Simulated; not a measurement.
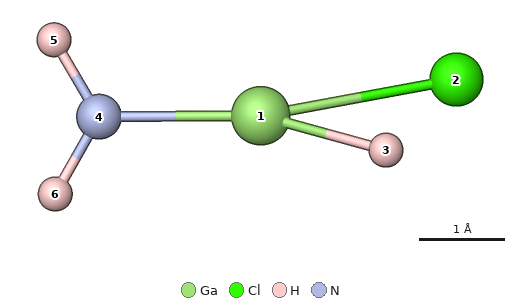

The starting structure (ball-and-stick view, seen at a tilt; atoms are numbered from 1 in the order of the input). Sticks mark near contacts. Bond lengths as drawn: Cl–Ga 2.44 Å, Ga–H 1.77 Å, Ga–N 1.93 Å and H–N 1.06 Å.

# Run report: GaNH3Cl, geometry relaxation

The run: geometry relaxation of GaNH3Cl. Method and program: RKS LDA/def2-SVP.

The input holds or restrains some coordinates. It belongs to a series of runs on one base structure; here: pulled along the bonds that form and break, towards end A. Figures and captions count atoms from 1; the log counts them from 0 in places.

### Log
```
The last accepted step is kept in [file] (removed where the run ends without a failure and the disk answers)
Engine: dft, aarch64-unknown-linux-gnu
Functional definition: SPW92
  exchange = slater_x
  correlation = pw_c
896 factors; their error is unknown
mean field evaluation 1: about -66280.9320 eV, gradient 7.2e1 eV
mean field evaluation 2: about -66202.1980 eV, gradient 1.5e2 eV
mean field evaluation 4: about -66289.2679 eV, gradient 2.3e1 eV
mean field evaluation 8: about -66290.9220 eV, gradient 5.7e-1 eV
mean field evaluation 16: about -66290.8761 eV, gradient 2.8e-3 eV
mean field -66290.87605129 eV, -2436.1447613153 hartree, gradient 2.7e-5 eV, S^2 0.000000; 0 other end points of the search recorded, 0 dependent functions left out
the calculation of the forces begins
reference -66290.87608450 eV, -2436.1447625356 hartree; 29, 29 occupied and 50, 50 virtual orbitals, 896 factors
relax step   1: F+E_penalty+E_count = -66290.87605129 eV  Δ(F+E_penalty+E_count) = +0.000e0 eV  max|allowed force component| = 1.805e0 eV/Å  E_restraint = 8.52780306 eV  max|allowed force component, restraints' pulls added| = 2.167e1 eV/Å  Δτ_max = 0.0000 Å  (29 SCF iters, accepted)
  distance Cl 1 - H 2 = 1.8710 Å
  distance Ga 0 - Cl 1 = 2.4400 Å
  distance Ga 0 - H 2 = 1.7699 Å
these checks for a lower state are left out or cut short: starts, cluster_reference, orbital_swaps, neighbouring_geometries, increment
896 factors; their error is unknown
mean field -66291.43957604 eV, -2436.1654704677 hartree, gradient 1.1e-5 eV, S^2 0.000000; 0 other end points of the search recorded, 0 dependent functions left out
the calculation of the forces begins
reference -66291.43960965 eV, -2436.1654717029 hartree; 29, 29 occupied and 50, 50 virtual orbitals, 896 factors
relax step   2: F+E_penalty+E_count = -66291.43957604 eV  Δ(F+E_penalty+E_count) = -5.635e-1 eV  max|allowed force component| = 1.462e0 eV/Å  E_restraint = 2.67695472 eV  max|allowed force component, restraints' pulls added| = 1.181e1 eV/Å  Δτ_max = 0.1992 Å  (36 SCF iters, accepted)
  distance Cl 1 - H 2 = 2.2005 Å
  distance Ga 0 - Cl 1 = 2.4213 Å
  distance Ga 0 - H 2 = 1.6651 Å
these checks for a lower state are left out or cut short: starts, cluster_reference, orbital_swaps, neighbouring_geometries, increment
896 factors; their error is unknown
mean field evaluation 32: about -66292.1008 eV, gradient 1.1e-1 eV
mean field -66292.10086312 eV, -2436.1897723200 hartree, gradient 1.6e-5 eV, S^2 0.000000; 0 other end points of the search recorded, 0 dependent functions left out
the calculation of the forces begins
reference -66292.10089696 eV, -2436.1897735634 hartree; 29, 29 occupied and 50, 50 virtual orbitals, 896 factors
relax step   3: F+E_penalty+E_count = -66292.10086312 eV  Δ(F+E_penalty+E_count) = -6.613e-1 eV  max|allowed force component| = 1.540e0 eV/Å  E_restraint = 0.28757821 eV  max|allowed force component, restraints' pulls added| = 3.605e0 eV/Å  Δτ_max = 0.1948 Å  (35 SCF iters, accepted)
  distance Cl 1 - H 2 = 2.4700 Å
  distance Ga 0 - Cl 1 = 2.3267 Å
  distance Ga 0 - H 2 = 1.6107 Å
these checks for a lower state are left out or cut short: starts, cluster_reference, orbital_swaps, neighbouring_geometries, increment
896 factors; their error is unknown
mean field -66292.82662164 eV, -2436.2164434533 hartree, gradient 1.3e-5 eV, S^2 0.000000; 0 other end points of the search recorded, 0 dependent functions left out
the calculation of the forces begins
reference -66292.82665498 eV, -2436.2164446787 hartree; 29, 29 occupied and 50, 50 virtual orbitals, 896 factors
relax step   4: F+E_penalty+E_count = -66292.82662164 eV  Δ(F+E_penalty+E_count) = -7.258e-1 eV  max|allowed force component| = 1.211e0 eV/Å  E_restraint = 0.00708979 eV  max|allowed force component, restraints' pulls added| = 1.075e0 eV/Å  Δτ_max = 0.1946 Å  (28 SCF iters, accepted)
  distance Cl 1 - H 2 = 2.5905 Å
  distance Ga 0 - Cl 1 = 2.2383 Å
  distance Ga 0 - H 2 = 1.5769 Å
these checks for a lower state are left out or cut short: starts, cluster_reference, orbital_swaps, neighbouring_geometries, increment
896 factors; their error is unknown
mean field -66293.23442969 eV, -2436.2314301228 hartree, gradient 1.6e-5 eV, S^2 0.000000; 0 other end points of the search recorded, 0 dependent functions left out
the calculation of the forces begins
reference -66293.23446273 eV, -2436.2314313370 hartree; 29, 29 occupied and 50, 50 virtual orbitals, 896 factors
relax step   5: F+E_penalty+E_count = -66293.23442969 eV  Δ(F+E_penalty+E_count) = -4.078e-1 eV  max|allowed force component| = 1.413e0 eV/Å  E_restraint = 0.07048226 eV  max|allowed force component, restraints' pulls added| = 1.059e0 eV/Å  Δτ_max = 0.1945 Å  (33 SCF iters, accepted)
  distance Cl 1 - H 2 = 2.6310 Å
  distance Ga 0 - Cl 1 = 2.2126 Å
  distance Ga 0 - H 2 = 1.5547 Å
these checks for a lower state are left out or cut short: starts, cluster_reference, orbital_swaps, neighbouring_geometries, increment
896 factors; their error is unknown
mean field -66293.35957107 eV, -2436.2360289837 hartree, gradient 1.6e-5 eV, S^2 0.000000; 0 other end points of the search recorded, 0 dependent functions left out
the calculation of the forces begins
reference -66293.35960405 eV, -2436.2360301959 hartree; 29, 29 occupied and 50, 50 virtual orbitals, 896 factors
relax step   6: F+E_penalty+E_count = -66293.35957107 eV  Δ(F+E_penalty+E_count) = -1.251e-1 eV  max|allowed force component| = 1.355e0 eV/Å  E_restraint = 0.06973382 eV  max|allowed force component, restraints' pulls added| = 8.526e-1 eV/Å  Δτ_max = 0.1999 Å  (32 SCF iters, accepted)
  distance Cl 1 - H 2 = 2.6280 Å
  distance Ga 0 - Cl 1 = 2.2088 Å
  distance Ga 0 - H 2 = 1.5524 Å
these checks for a lower state are left out or cut short: starts, cluster_reference, orbital_swaps, neighbouring_geometries, increment
896 factors; their error is unknown
mean field evaluation 64: about -66293.4791 eV, gradient 2.6e-5 eV
mean field -66293.47908406 eV, -2436.2404210052 hartree, gradient 1.5e-5 eV, S^2 0.000000; 0 other end points of the search recorded, 0 dependent functions left out
the calculation of the forces begins
reference -66293.47911720 eV, -2436.2404222232 hartree; 29, 29 occupied and 50, 50 virtual orbitals, 896 factors
relax step   7: F+E_penalty+E_count = -66293.47908406 eV  Δ(F+E_penalty+E_count) = -1.195e-1 eV  max|allowed force component| = 1.124e0 eV/Å  E_restraint = 0.06997273 eV  max|allowed force component, restraints' pulls added| = 3.043e-1 eV/Å  Δτ_max = 0.2000 Å  (32 SCF iters, accepted)
  distance Cl 1 - H 2 = 2.6219 Å
  distance Ga 0 - Cl 1 = 2.1993 Å
  distance Ga 0 - H 2 = 1.5522 Å
these checks for a lower state are left out or cut short: starts, cluster_reference, orbital_swaps, neighbouring_geometries, increment
896 factors; their error is unknown
mean field -66293.49409064 eV, -2436.2409724869 hartree, gradient 1.6e-5 eV, S^2 0.000000; 0 other end points of the search recorded, 0 dependent functions left out
the calculation of the forces begins
reference -66293.49412381 eV, -2436.2409737059 hartree; 29, 29 occupied and 50, 50 virtual orbitals, 896 factors
relax step   8: F+E_penalty+E_count = -66293.49409064 eV  Δ(F+E_penalty+E_count) = -1.501e-2 eV  max|allowed force component| = 1.046e0 eV/Å  E_restraint = 0.06357603 eV  max|allowed force component, restraints' pulls added| = 3.636e-1 eV/Å  Δτ_max = 0.2000 Å  (32 SCF iters, accepted)
  distance Cl 1 - H 2 = 2.6142 Å
  distance Ga 0 - Cl 1 = 2.1987 Å
  distance Ga 0 - H 2 = 1.5459 Å
these checks for a lower state are left out or cut short: starts, cluster_reference, orbital_swaps, neighbouring_geometries, increment
896 factors; their error is unknown
mean field -66293.50247901 eV, -2436.2412807539 hartree, gradient 1.7e-5 eV, S^2 0.000000; 0 other end points of the search recorded, 0 dependent functions left out
the calculation of the forces begins
reference -66293.50251221 eV, -2436.2412819739 hartree; 29, 29 occupied and 50, 50 virtual orbitals, 896 factors
relax step   9: F+E_penalty+E_count = -66293.50247901 eV  Δ(F+E_penalty+E_count) = -8.388e-3 eV  max|allowed force component| = 1.057e0 eV/Å  E_restraint = 0.06192584 eV  max|allowed force component, restraints' pulls added| = 5.408e-2 eV/Å  Δτ_max = 0.0452 Å  (26 SCF iters, accepted)
  distance Cl 1 - H 2 = 2.6142 Å
  distance Ga 0 - Cl 1 = 2.1993 Å
  distance Ga 0 - H 2 = 1.5472 Å
896 factors; their error is unknown
mean field evaluation 96: about -66293.5025 eV, gradient 8.9e-3 eV
```

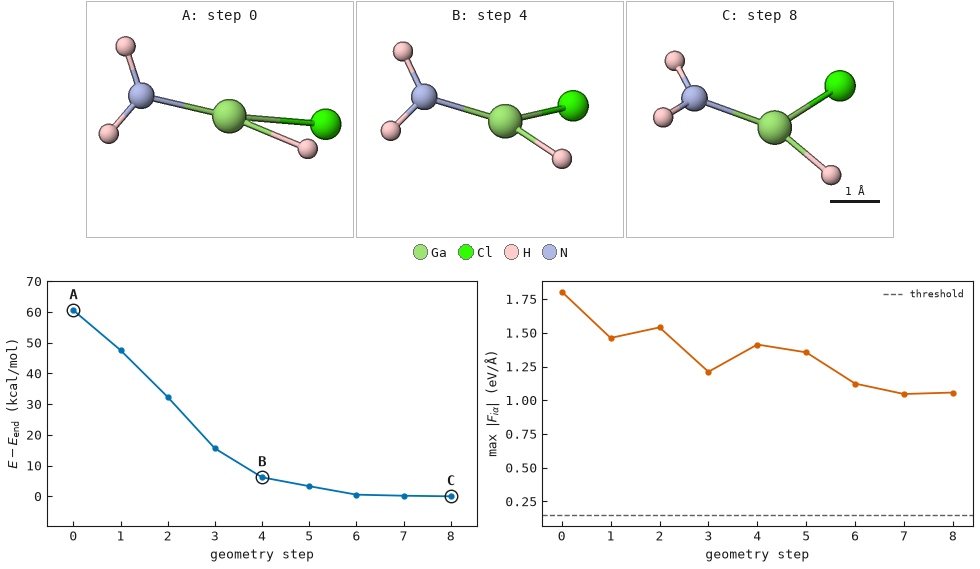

Frames of the restrained relaxation (ball-and-stick view, seen at a tilt) above the curves, on which the letters mark them (the first geometry is step 0 here and step 1 in the log).

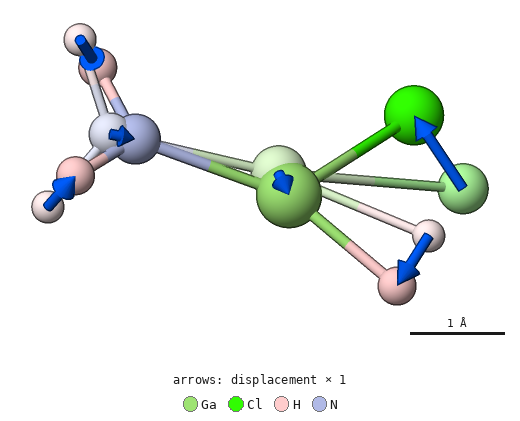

Start (faint) and end (solid) with the displacements as blue arrows, at true length (ball-and-stick view, seen at a tilt). The two geometries are laid on each other by the best rigid fit. Over 8 geometry steps the energy falls by 60.6 kcal/mol. The largest force component goes from 1.8 to 1.1 eV/Å. Cl2 moves most after the best rigid fit: 0.95 Å. Largest moves by element: Cl 0.95 Å, H 0.75 Å, Ga 0.31 Å, N 0.29 Å. Among the contacts that change: Ga1–Cl2 2.440 → 2.199 Å, Ga1–H3 1.770 → 1.547 Å, Ga1–N4 1.930 → 1.774 Å, N4–H5 1.060 → 1.023 Å. Among the angles that change: Cl2–Ga1–H3 49.7° → 86.7°, Cl2–Ga1–N4 159.4° → 123.3°, H5–N4–H6 120.0° → 113.7°. (Atoms are counted from 1 in the order of the input.)

```
mean field -66293.50247901 eV, -2436.2412807539 hartree, gradient 1.7e-5 eV, S^2 0.000000; 1 other end points of the search recorded, 0 dependent functions left out
the calculation of the forces begins
reference -66293.50251221 eV, -2436.2412819739 hartree; 29, 29 occupied and 50, 50 virtual orbitals, 896 factors
Total energy: -66293.50251221 eV, -2436.2412819739 hartree
Atom 0 at     0.227608     0.097898    -0.188123 Å, force     0.971639    -0.165784     1.057354 eV/Å
Atom 1 at     0.783660    -0.434524     1.871989 Å, force    -0.808763    -0.124596    -0.040683 eV/Å
Atom 2 at     1.723982     0.421360    -0.412106 Å, force    -0.225107     0.285584    -1.051862 eV/Å
Atom 3 at    -1.430443    -0.013100    -0.808266 Å, force     0.054083     0.008824     0.025974 eV/Å
Atom 4 at    -2.208329    -0.315107    -0.216756 Å, force    -0.004323    -0.008350     0.022454 eV/Å
Atom 5 at    -1.711378     0.243473    -1.756538 Å, force     0.012471     0.004322    -0.013236 eV/Å
Dipole moment:    -0.490404     0.112395    -0.614128 e Å
```

### Trajectory as extended XYZ (Å, eV, eV/Å), 9 frames, from step=1 to step=9
```
6
Properties=species:S:1:pos:R:3:forces:R:3 step=1 energy=-66290.87605
Ga    0.0000    0.0000    0.0000    0.6029   0.2936  -1.8052
Cl    1.5475    0.0000    1.8865   -0.4377  -0.1081   1.0882
H     1.7697    0.0000    0.0287   -1.4664   0.0478  -0.7485
N    -1.6714    0.0000   -0.9650    0.6863  -0.4333   0.8451
H    -2.3403   -0.8164   -0.8664    0.5040   1.3772  -0.2400
H    -1.9204    0.8164   -1.5936    0.1110  -1.1772   0.8603
6
Properties=species:S:1:pos:R:3:forces:R:3 step=2 energy=-66291.43958
Ga    0.0792    0.0046    0.0269    0.3856   0.1564  -0.8272
Cl    1.4594   -0.0019    2.0163   -1.4621  -0.1030   0.1313
H     1.7330    0.0009   -0.1671   -1.2694   0.0889  -1.1407
N    -1.6432   -0.0036   -0.9431    1.3634  -0.1945   0.9587
H    -2.3300   -0.7989   -0.8655    0.6313   1.1071   0.0137
H    -1.9133    0.7989   -1.5773    0.3512  -1.0549   0.8643
6
Properties=species:S:1:pos:R:3:forces:R:3 step=3 energy=-66292.10086
Ga    0.1465    0.0061    0.0699   -0.2554   0.0980  -0.6718
Cl    1.3161   -0.0065    2.0812   -1.5403  -0.1013  -0.3040
H     1.6992    0.0073   -0.3589   -0.8600   0.1076  -0.9681
N    -1.5883   -0.0079   -0.9078    1.5117  -0.1105   0.9623
H    -2.3008   -0.7707   -0.8492    0.6116   0.7209   0.2534
H    -1.8875    0.7718   -1.5451    0.5324  -0.7146   0.7281
6
Properties=species:S:1:pos:R:3:forces:R:3 step=4 energy=-66292.82662
Ga    0.1694    0.0135    0.0313   -0.1536  -0.0029  -0.3849
Cl    1.1243   -0.0267    2.0552   -1.2112  -0.1206  -0.1160
H     1.6615    0.0304   -0.4783   -0.4763   0.1625  -0.8795
N    -1.5074   -0.0219   -0.8606    1.0748  -0.0949   0.7630
H    -2.2481   -0.7372   -0.7693    0.3595   0.3384   0.3356
H    -1.8147    0.7418   -1.4881    0.4068  -0.2825   0.2819
6
Properties=species:S:1:pos:R:3:forces:R:3 step=5 energy=-66293.23443
Ga    0.1656    0.0262   -0.0607    1.4132  -0.0522   0.8033
Cl    0.9540   -0.1045    2.0025   -0.9863  -0.1670  -0.0676
H     1.6464    0.1131   -0.5263   -0.2347   0.2464  -0.9061
N    -1.4393   -0.0375   -0.8228   -0.7364  -0.2775   0.0198
H    -2.2225   -0.6763   -0.5984    0.3905   0.4481   0.1700
H    -1.7191    0.6789   -1.5041    0.1537  -0.1979  -0.0194
6
Properties=species:S:1:pos:R:3:forces:R:3 step=6 energy=-66293.35957
Ga    0.1609    0.0648   -0.0621    1.3552  -0.1708   0.8160
Cl    0.9490   -0.2292    1.9802   -0.9831  -0.1484  -0.0677
H     1.6367    0.2303   -0.5143   -0.2606   0.3232  -0.9223
N    -1.4454   -0.0441   -0.8132   -0.3945  -0.0934   0.0631
H    -2.2656   -0.5636   -0.4680    0.2519   0.3291   0.0451
H    -1.6505    0.5418   -1.6323    0.0311  -0.2396   0.0659
6
Properties=species:S:1:pos:R:3:forces:R:3 step=7 energy=-66293.47908
Ga    0.2004    0.0745   -0.1396    1.1237  -0.1514   1.0229
Cl    0.8528   -0.3443    1.9185   -0.8482  -0.1573  -0.0287
H     1.6926    0.3501   -0.4662   -0.3084   0.2786  -0.9995
N    -1.4451   -0.0333   -0.7944    0.0174   0.0850  -0.1394
H    -2.2609   -0.4296   -0.3196    0.0717   0.0993   0.0525
H    -1.6546    0.3826   -1.7085   -0.0562  -0.1541   0.0922
6
Properties=species:S:1:pos:R:3:forces:R:3 step=8 energy=-66293.49409
Ga    0.2133    0.1138   -0.1576    1.0464  -0.2018   0.8323
Cl    0.8130   -0.4632    1.8776   -0.8713  -0.0991  -0.0231
H     1.7044    0.4336   -0.4105   -0.1946   0.3247  -1.0207
N    -1.4267   -0.0110   -0.8258   -0.1254  -0.0897   0.3636
H    -2.2052   -0.2794   -0.2115    0.0715   0.0210  -0.1540
H    -1.7137    0.2062   -1.7820    0.0734   0.0448   0.0018
6
Properties=species:S:1:pos:R:3:forces:R:3 step=9 energy=-66293.50248
Ga    0.2276    0.0979   -0.1881    0.9716  -0.1658   1.0574
Cl    0.7837   -0.4345    1.8720   -0.8088  -0.1246  -0.0407
H     1.7240    0.4214   -0.4121   -0.2251   0.2856  -1.0519
N    -1.4304   -0.0131   -0.8083    0.0541   0.0088   0.0260
H    -2.2083   -0.3151   -0.2168   -0.0043  -0.0083   0.0225
H    -1.7114    0.2435   -1.7565    0.0125   0.0043  -0.0132
```

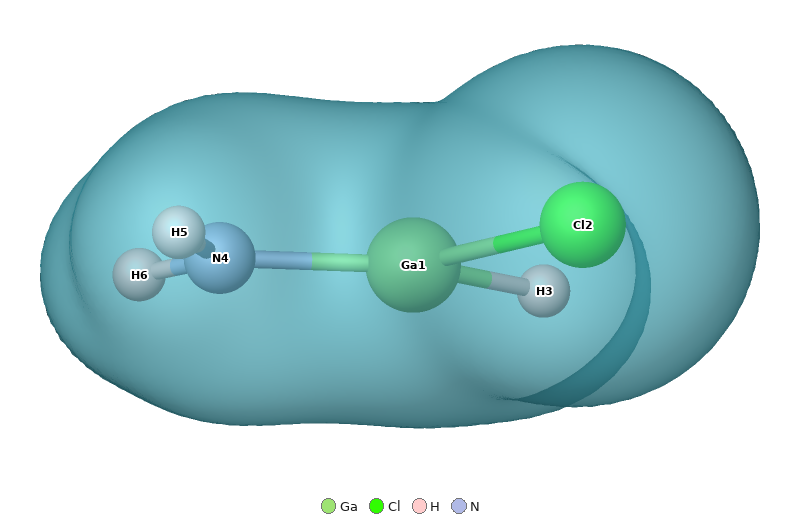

Isosurface of the total electron density at 0.05 e/Å³ (cyan), seen from the side. At this value the surface is in one piece. On the grid the lowest density along these lines, outside the cores, is 0.98 e/Å³ (Ga–N, 1.77 Å), 0.56 e/Å³ (Ga–Cl, 2.20 Å), 2.1 e/Å³ (N–H, 1.02 Å) and 0.79 e/Å³ (Ga–H, 1.55 Å).

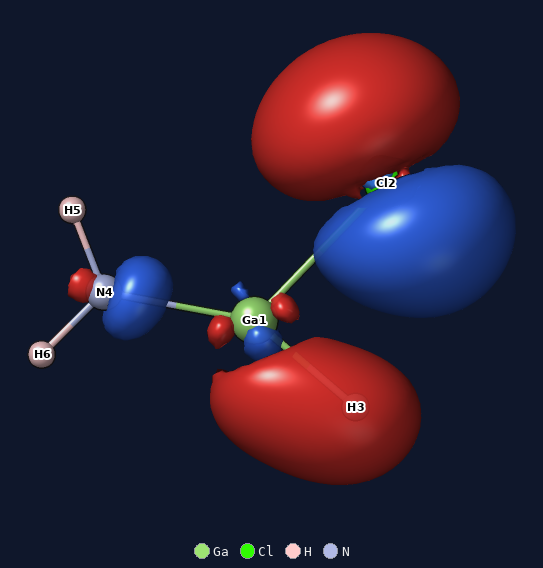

One frontier orbital at ±0.1 Å⁻³ᐟ² (blue and red are the two phases), seen at an oblique angle. The HOMO, at −6.32 eV.

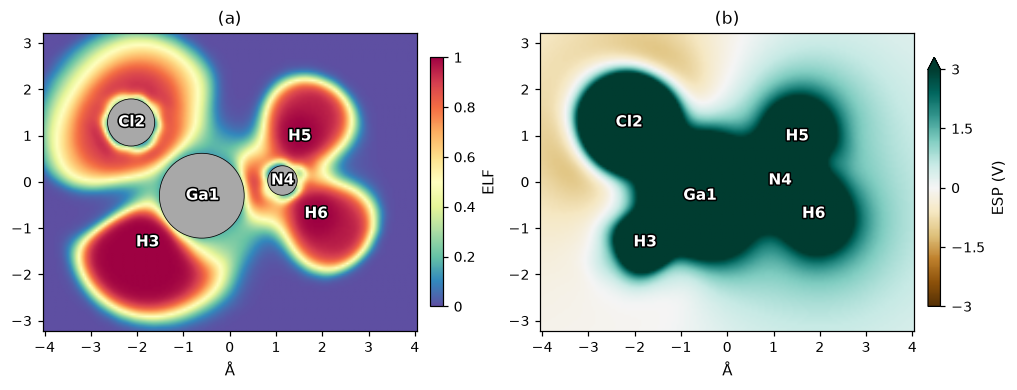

(a) electron localisation function; (b) molecular electrostatic potential on the molecular plane. Grey discs, where drawn, cover atomic cores. Atoms in the plane: Ga, Cl, H and N. Ga–N (1.77 Å): the ELF peaks at about 0.85 in the valence shell of N, 0.6 Å from its nucleus, and is about 0.30 at the midpoint. Ga–Cl (2.20 Å): the ELF peaks at about 0.85 in the valence shell of Cl, 0.8 Å from its nucleus, and is about 0.50 at the midpoint. Ga–H (1.55 Å): the ELF climbs to about 1 towards the hydrogen.

The run was set up as follows.

### The input
```yaml
crystal:
  periodic: [false, false, false]
  atoms:
    - { symbol: Ga, position_ang: [0.0, 0.0, 0.0] }
    - { symbol: Cl, position_ang: [1.5475, 0.0, 1.8865] }
    - { symbol: H, position_ang: [1.7697, 0.0, 0.0287] }
    - { symbol: "N", position_ang: [-1.6714, 0.0, -0.965] }
    - { symbol: H, position_ang: [-2.3403, -0.8164, -0.8664] }
    - { symbol: H, position_ang: [-1.9204, 0.8164, -1.5936] }
basis:
  gaussian: { orbitals: def2-SVP }
hamiltonian:
  xc: lda
relax:
  f_tol: 0.15
  max_steps: 25
  restrain:
    - { distance: [1, 2], at: 2.57, k: 30.0 }
    - { distance: [0, 1], at: 2.24, k: 30.0 }
    - { distance: [0, 2], at: 1.57, k: 30.0 }
output:
  orbitals: {}
```

Run as:
```bash
dft run input.yaml --threads 1 --pin off --max-ram 2048MiB --backend cpu --events-out ev --progress --plain --runs-dir out
```

### Results in brief

| quantity | value |
| --- | --- |
| outcome | converged under the restraints of the input |
| total energy | −66293.5025 eV |
| mean-field energy | −66293.5025 eV |
| largest force (length of the vector) at the end, held atoms and coordinates included | 1.446 eV/Å |
| hardware | 1 thread of Arm Neoverse V1, 24 GiB of memory available, shared host |
| wall time | 16 s |
| peak memory | 0.14 GiB |
